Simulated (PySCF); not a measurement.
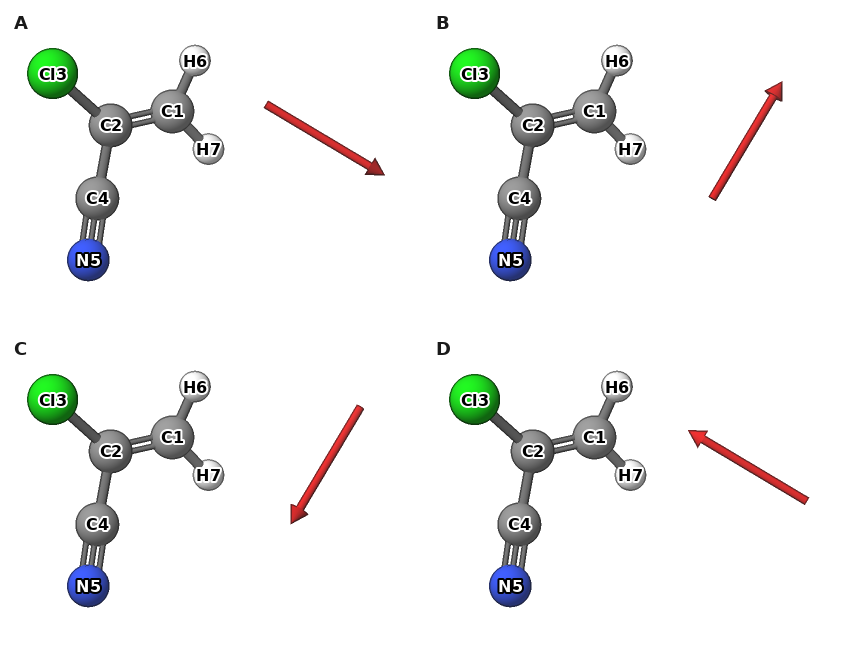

The same molecule four times, each with an arrow. Geometry: a frame of a GFN2-xTB molecular-dynamics simulation, not a minimum. Level of theory: PBE0/def2-SVPD, gas phase (PySCF 2.14.0).

Which arrow points along the dipole moment, from the negative to the positive end?

B. The dipole moment is 3.61 D; it points from the side of N5 to the side of H6 (the outermost atoms at the two ends).

Cost: the TDDFT PBE0/def2-SVPD run behind this (7 atoms in its input) took 14 s of wall time on one thread (processor not recorded).
